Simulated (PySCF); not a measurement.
**C$_{5}$H$_{9}$FOSi (SMILES CC[SiH2]C(=O)/C=C\F): density, localisation and related maps**

```json
{"atom": "C", "x (Å)": "-2.4939", "y (Å)": "0.5663", "z (Å)": "0.5318"}
{"atom": "C", "x (Å)": "-1.7983", "y (Å)": "-0.7925", "z (Å)": "0.4912"}
{"atom": "Si", "x (Å)": "0.0939", "y (Å)": "-0.6682", "z (Å)": "0.6015"}
{"atom": "C", "x (Å)": "0.6813", "y (Å)": "0.2357", "z (Å)": "-1.0014"}
{"atom": "O", "x (Å)": "-0.1277", "y (Å)": "0.5490", "z (Å)": "-1.8546"}
{"atom": "C", "x (Å)": "2.1068", "y (Å)": "0.5591", "z (Å)": "-1.2194"}
{"atom": "C", "x (Å)": "3.1133", "y (Å)": "0.2449", "z (Å)": "-0.4173"}
{"atom": "F", "x (Å)": "2.9612", "y (Å)": "-0.4243", "z (Å)": "0.7293"}
{"atom": "H", "x (Å)": "-3.5747", "y (Å)": "0.4478", "z (Å)": "0.4728"}
{"atom": "H", "x (Å)": "-2.2599", "y (Å)": "1.0945", "z (Å)": "1.4541"}
{"atom": "H", "x (Å)": "-2.1736", "y (Å)": "1.1782", "z (Å)": "-0.3075"}
{"atom": "H", "x (Å)": "-2.0777", "y (Å)": "-1.2992", "z (Å)": "-0.4344"}
{"atom": "H", "x (Å)": "-2.1718", "y (Å)": "-1.4121", "z (Å)": "1.3088"}
{"atom": "H", "x (Å)": "0.5117", "y (Å)": "0.1437", "z (Å)": "1.7476"}
{"atom": "H", "x (Å)": "0.7175", "y (Å)": "-1.9939", "z (Å)": "0.6159"}
{"atom": "H", "x (Å)": "2.3319", "y (Å)": "1.0960", "z (Å)": "-2.1308"}
{"atom": "H", "x (Å)": "4.1528", "y (Å)": "0.4871", "z (Å)": "-0.5976"}
```

Geometry: GFN2-xTB.

Theory: PySCF, PBE0/pcSseg-1, SCF density, gas phase, non-relativistic.

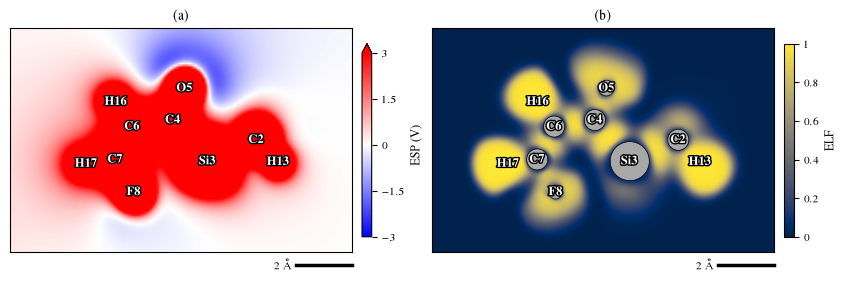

Figure 1. (a) molecular electrostatic potential; (b) electron localisation function on the plane of atoms C6, C7 and H17. Grey discs cover the atomic cores in the ELF map.

Question: What does the map show?

Answer: The plane passes through C, Si, O, F and H nuclei. C–O (1.22 Å): the ELF peaks at about 0.85 between the atoms; a multiple bond. C–C (1.32 Å): the ELF peaks at about 0.95 between the atoms; a short, multiple covalent bond. C–F (1.34 Å): the ELF peaks at about 0.85 between the atoms; a polar covalent bond. C–Si (1.90 Å): the ELF peaks at about 0.95 between the atoms: localised, covalent bonding. C–H (1.08 Å): the ELF climbs to about 1 towards the hydrogen, as it does in any bond to H: an ordinary covalent bond to hydrogen. The ELF also peaks beside O5, away from the bonds: lone-pair regions. In this plane, outside the dense part of the molecule, the potential is most negative (−1.9 V) near O5.

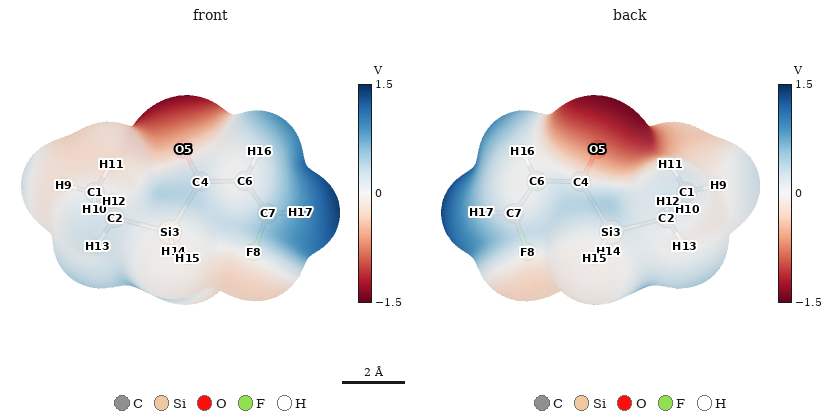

Figure 2. The electrostatic potential painted on the density surface at 0.001 e/bohr³, seen from the front and from behind; red is negative and blue positive.

Question: Where is the surface potential most negative and most positive?

Answer: The most negative region (about −1.4 V, or −32 kcal/mol for a unit charge) lies over O5, the most positive (about +1.4 V, or +32 kcal/mol for a unit charge) over H17. O5 is a likely acceptor of a hydrogen bond.

Question: What dipole moment does the calculation give?

Answer: Its dipole moment is 2.27 D.

The PBE0/pcSseg-1 NMR shielding run behind this (17 atoms in its input) took 1.9 min (wall time) on one thread of Intel Xeon at 2.5 GHz, with a peak memory of 0.84 GiB. The host was shared with other jobs.
